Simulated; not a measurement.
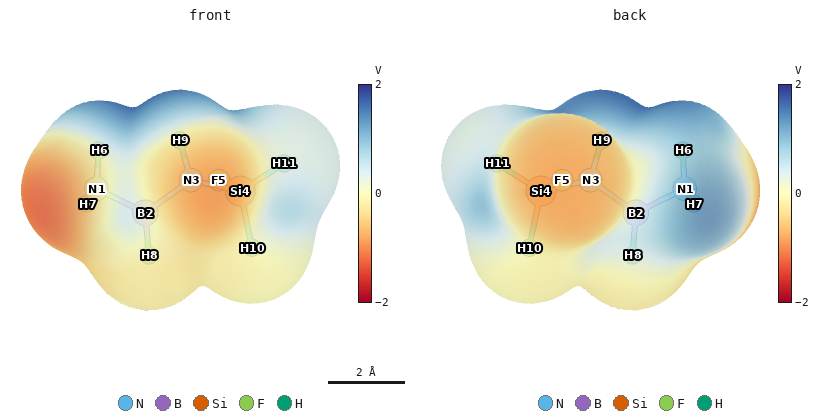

Figure. BFH$_{6}$N$_{2}$Si (SMILES NBN[SiH2]F). The electrostatic potential painted on the density surface at 0.001 e/bohr³, seen from the front and from behind; the colour scale runs from red (negative) to blue (positive).

Theory: SCF PBE, Gaussian basis.

```yaml
atoms:
  - { symbol: N, position_ang: [-0.7642, 1.4692, 1.3172] }
  - { symbol: B, position_ang: [-0.7791, 0.0572, 0.8441] }
  - { symbol: N, position_ang: [0.5151, -0.6578, 0.5771] }
  - { symbol: Si, position_ang: [0.6966, -1.0475, -1.1578] }
  - { symbol: F, position_ang: [0.6079, 0.3538, -2.0845] }
  - { symbol: H, position_ang: [0.1631, 1.9000, 1.3359] }
  - { symbol: H, position_ang: [-1.2888, 2.0543, 0.5688] }
  - { symbol: H, position_ang: [-1.7544, -0.5104, 0.7050] }
  - { symbol: H, position_ang: [1.3393, 0.0161, 0.8252] }
  - { symbol: H, position_ang: [-0.5246, -1.8970, -1.5015] }
  - { symbol: H, position_ang: [1.8544, -1.7948, -1.4089] }
```

Where is the surface potential most negative and most positive?

Answer. The most negative region (about −1.2 V) lies over N1, the most positive (about +1.6 V) over H6 and H9. N1 is a likely acceptor of a hydrogen bond.

The run behind this (11 atoms in its input) took 5.2 s (wall time) on one thread of Arm Neoverse V1. The host was shared, so the time is rough. The program was a development build.
